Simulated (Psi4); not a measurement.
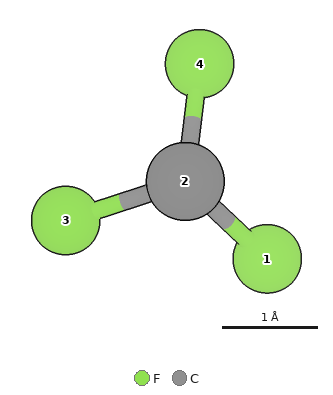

Fig. 1: The structure as given in the input (ball-and-stick view, seen on its broad side; atoms are numbered from 1 in the order of the input). Bond lengths as drawn: C–F 1.42 Å.

# Run report: CF$_{3}$ (charge −1), stability calculation

- system: CF$_{3}$, charge −1, SMILES F[C-](F)F
- method: HF/def2-TZVP, RHF, sfX2C (Psi4 1.11)

The geometry comes from this level: PBE0-D4/def2-TZVPD.

Input file (cf3.json)
```
{
  "schema_name": "qcschema_input",
  "schema_version": 1,
  "molecule": {
    "schema_name": "qcschema_molecule",
    "schema_version": 2,
    "symbols": ["F", "C", "F", "F"],
    "geometry": [-2.3094343, 0.07332137, 0.6272001, -0.12604473, -0.18991748, -0.90990313, 1.26649445, -1.9547327, 0.55501256, 1.16917355, 2.07132881, -0.27249851],
    "molecular_charge": -1,
    "molecular_multiplicity": 1,
    "fix_symmetry": "c1"
  },
  "driver": "energy",
  "model": {
    "method": "hf",
    "basis": "def2-TZVP"
  },
  "keywords": {
    "stability_analysis": "check",
    "scf_type": "pk",
    "relativistic": "x2c"
  }
}
```

Launched with:
```bash
psi4 --qcschema cf3.json -n 1 --memory 1600MB
```

The program's output
```
Psi4 1.11 release

Relativistic analytic gradients are not implemented yet, re-routing to finite differences.

   => Loading Basis Set <=

    Name: DEF2-TZVP
    Role: ORBITAL
    Keyword: BASIS

         ---------------------------------------------------------
                                   SCF
                              RHF Reference
                        1 Threads,   1525 MiB Core
         ---------------------------------------------------------

  ==> Geometry <==

    Molecular point group: c1
    Full point group: C1

    Geometry (in Bohr), charge = -1, multiplicity = 1:

       Center              X                  Y                   Z               Mass
    ------------   -----------------  -----------------  -----------------  -----------------
         F           -2.322271451621     0.054057437003     0.534957773732    18.998403162730
         C           -0.138881881621    -0.209181412997    -1.002145456268    12.000000000000
         F            1.253657298379    -1.973996632997     0.462770233732    18.998403162730
         F            1.156336398379     2.052064877003    -0.364740836268    18.998403162730

  Running in c1 symmetry.

  Rotational constants: A =      0.34193  B =      0.34186  C =      0.18745 [cm^-1]
  Rotational constants: A =  10250.81929  B =  10248.70363  C =   5619.73764 [MHz]
  Nuclear repulsion =  119.483227601080898

  Charge       = -1
  Multiplicity = 1
  Electrons    = 34
  Nalpha       = 17
  Nbeta        = 17

  ==> Algorithm <==

  SCF Algorithm Type is PK.
  DIIS enabled.
  MOM disabled.
  Fractional occupation disabled.
  Guess Type is SAD.
  Energy threshold   = 1.00e-06
  Density threshold  = 1.00e-06
  Integral threshold = 1.00e-12

  ==> Primary Basis <==

  Basis Set: DEF2-TZVP
    Blend: DEF2-TZVP
    Number of shells: 44
    Number of basis functions: 124
    Number of Cartesian functions: 144
    Spherical Harmonics?: true
    Max angular momentum: 3

   => Loading Basis Set <=

    Name: (DEF2-TZVP AUX)
    Role: DECON
    Keyword: BASIS_RELATIVISTIC

  ==> Integral Setup <==

  Using in-core PK algorithm.
   Calculation information:
      Number of atoms:                   4
      Number of AO shells:              44
      Number of primitives:             80
      Number of atomic orbitals:       144
      Number of basis functions:       124

      Integral cutoff                 1.00e-12
      Number of threads:                 1

  Performing in-core PK
  Using 60070250 doubles for integral storage.
  We computed 436876 shell quartets total.
  Whereas there are 490545 unique shell quartets.

  ==> DiskJK: Disk-Based J/K Matrices <==

    J tasked:                  Yes
    K tasked:                  Yes
    wK tasked:                  No
    Memory [MiB]:             1144
    Schwarz Cutoff:          1E-12

 OEINTS: Using relativistic (X2C) overlap, kinetic, and potential integrals.
         ------------------------------------------------------------
         Spin-Free X2C Integrals at the One-Electron Level (SFX2C-1e)
         ------------------------------------------------------------

  ==> X2C Options <==

    Computational Basis: DEF2-TZVP
    X2C Basis: (DEF2-TZVP AUX)
    The X2C Hamiltonian will be computed in the X2C Basis

    Comparing only 124 out of 184 elements of H_Dirac

    The 1-norm of |H_X2C - H_Dirac| is: 144.513457458713

    WARNING: The X2C and Dirac Hamiltonians have substatially different eigenvalues!
             This is probably caused by the recontraction of the basis set.

  Minimum eigenvalue in the overlap matrix is 3.3001790349E-03.
  Reciprocal condition number of the overlap matrix is 6.1872097722E-04.
    Using symmetric orthogonalization.

  ==> Pre-Iterations <==

  SCF Guess: Superposition of Atomic Densities via on-the-fly atomic UHF (no occupation information).

   -------------------------
    Irrep   Nso     Nmo
   -------------------------
     A        124     124
   -------------------------
    Total     124     124
   -------------------------

  ==> Iterations <==

                        Total Energy        Delta E     RMS |[F,P]|

   @RHF iter SAD:  -335.40691686887135   -3.35407e+02   0.00000e+00
   @RHF iter   1:  -336.47110570804892   -1.06419e+00   3.90735e-03 ADIIS/DIIS
   @RHF iter   2:  -336.52176588375460   -5.06602e-02   2.52855e-03 ADIIS/DIIS
   @RHF iter   3:  -336.54653281857321   -2.47669e-02   2.22746e-04 ADIIS/DIIS
   @RHF iter   4:  -336.54718903255269   -6.56214e-04   5.93031e-05 DIIS
   @RHF iter   5:  -336.54724301538351   -5.39828e-05   1.80171e-05 DIIS
   @RHF iter   6:  -336.54724875305988   -5.73768e-06   5.56617e-06 DIIS
   @RHF iter   7:  -336.54724940573465   -6.52675e-07   1.25745e-06 DIIS
   @RHF iter   8:  -336.54724943263204   -2.68974e-08   2.64084e-07 DIIS
  Energy and wave function converged.

    SO Integrals not on disk. Computing...done.
	Presorting SO-basis two-electron integrals.
	Sorting File: SO Ints (nn|nn) nbuckets = 1
	Constructing frozen core operators
	Starting first half-transformation.
	Sorting half-transformed integrals.
	First half integral transformation complete.
	Starting second half-transformation.
	Two-electron integral transformation complete.
	Starting first half-transformation.
	Sorting half-transformed integrals.
	First half integral transformation complete.
	Starting second half-transformation.
	Two-electron integral transformation complete.
    Lowest singlet (RHF->RHF) stability eigenvalues:
       A 0.339616         A 0.339640         A 0.389819         A 0.398068
       A 0.474809

    Lowest triplet (RHF->UHF) stability eigenvalues:
       A 0.147782         A 0.147846         A 0.228508         A 0.319247
       A 0.386282

  ==> Post-Iterations <==

    Orbital Energies [Eh]
    ---------------------

    Doubly Occupied:

       1A    -26.068316     2A    -26.068256     3A    -26.068233
       4A    -11.160206     5A     -1.412826     6A     -1.330714
       7A     -1.330646     8A     -0.661473     9A     -0.503927
      10A     -0.503924    11A     -0.485347    12A     -0.422421
      13A     -0.422393    14A     -0.372575    15A     -0.372546
      16A     -0.364995    17A     -0.133905

    Virtual:

      18A      0.458325    19A      0.458331    20A      0.482853
      21A      0.519722    22A      0.698879    23A      0.698966
      24A      0.708800    25A      0.863649    26A      0.863689
      27A      0.945367    28A      0.945369    29A      0.954594
      30A      0.987962    31A      1.090531    32A      1.120053
      33A      1.120060    34A      1.299650    35A      1.305961
      36A      1.305970    37A      1.320588    38A      1.320618
      39A      1.381517    40A      1.524881    41A      1.524955
      42A      1.831689    43A      2.205078    44A      2.276060
      45A      2.276068    46A      2.363443    47A      2.418266
      48A      2.468707    49A      2.468748    50A      2.551343
      51A      2.551354    52A      2.707031    53A      2.785831
      54A      2.785931    55A      2.850353    56A      2.850383
      57A      3.119130    58A      3.135955    59A      3.135985
      60A      3.176371    61A      3.470327    62A      3.543185
      63A      3.543220    64A      3.606319    65A      3.709353
      66A      3.709376    67A      3.737240    68A      3.755725
      69A      3.755768    70A      3.925974    71A      3.925993
      72A      3.957114    73A      4.220964    74A      4.272826
      75A      4.272857    76A      4.337390    77A      4.383109
      78A      4.383199    79A      4.518304    80A      4.518409
      81A      4.560810    82A      5.715707    83A      5.744919
      84A      5.745103    85A      7.600919    86A      7.619052
      87A      7.619110    88A      7.633719    89A      7.634092
      90A      7.634133    91A      7.637058    92A      7.637101
      93A      7.639372    94A      7.683617    95A      7.683654
      96A      7.716085    97A      7.784679    98A      7.784712
      99A      7.812618   100A      8.005388   101A      8.017188
     102A      8.017206   103A      8.024058   104A      8.204704
     105A      8.204806   106A      9.129385   107A      9.129406
     108A      9.181021   109A      9.185137   110A      9.233487
     111A      9.233512   112A      9.454923   113A      9.482454
     114A      9.482530   115A      9.671389   116A      9.723737
     117A      9.723820   118A      9.785088   119A      9.886056
     120A      9.886126   121A     23.026375   122A     57.962706
     123A     57.962759   124A     58.230107

    Final Occupation by Irrep:
              A
    DOCC [    17 ]
    NA   [    17 ]
    NB   [    17 ]

  @RHF Final Energy:  -336.54724943263204

   => Energetics <=

    Nuclear Repulsion Energy =            119.4832276010808982
    One-Electron Energy =                -716.6955818471377597
    Two-Electron Energy =                 260.6651048134248185
    Total Energy =                       -336.5472494326320430

Computation Completed

Properties will be evaluated at   0.000000,   0.000000,   0.000000 [a0]

Properties computed using the SCF density matrix

 Multipole Moments:

 ------------------------------------------------------------------------------------
     Multipole            Electronic (a.u.)      Nuclear  (a.u.)        Total (a.u.)
 ------------------------------------------------------------------------------------

 L = 1.  Multiply by 2.5417464519 to convert [e a0] to [Debye]
 Dipole X            :          0.1092275           -0.0437911            0.0654365
 Dipole Y            :          0.1647824           -0.0659573            0.0988250
 Dipole Z            :          0.7866773           -0.3159882            0.4706891
 Magnitude           :                                                    0.4853829

 ------------------------------------------------------------------------------------

	total time  =         19 seconds =       0.32 minutes

    Psi4 run time: 0:00:19.77
```

File result.json
```
{
 "driver": "energy",
 "model": {
  "method": "hf",
  "basis": "def2-TZVP"
 },
 "success": true,
 "return_result": -336.54724943263204,
 "properties": {
  "calcinfo_nbasis": 124,
  "calcinfo_nmo": 124,
  "calcinfo_nalpha": 17,
  "calcinfo_nbeta": 17,
  "calcinfo_natom": 4,
  "nuclear_repulsion_energy": 119.4832276010809,
  "return_energy": -336.54724943263204,
  "scf_one_electron_energy": -716.6955818471378,
  "scf_two_electron_energy": 260.6651048134248,
  "scf_dipole_moment": [0.06543645197788694, 0.09882502204381982, 0.4706890980156312],
  "scf_total_energy": -336.54724943263204,
  "scf_iterations": 8
 }
}
```

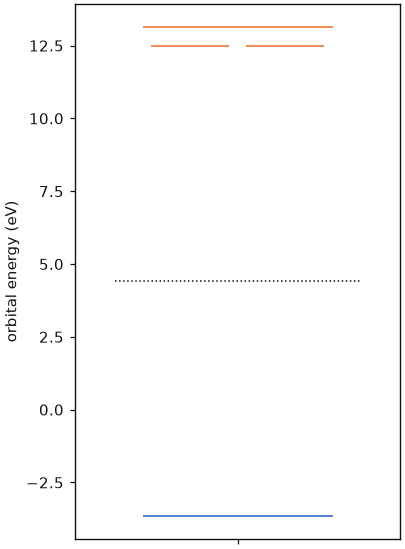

Fig. 2: Orbital energies near the frontier; the dotted line parts filled from empty levels, and levels within 0.02 eV of each other stand side by side. Highest filled −3.64 eV, lowest empty 12.47 eV, 16.11 eV apart.

Summary

- outcome: converged
- total energy: −336.547249 hartree
- basis functions: 124
- HOMO: −3.64 eV
- LUMO: 12.47 eV
- hardware: 1 thread of Intel Xeon @ 2.90GHz (Ice Lake), 192 GiB of memory available, shared host
- wall time: 21 s
- peak memory: 1.5 GiB
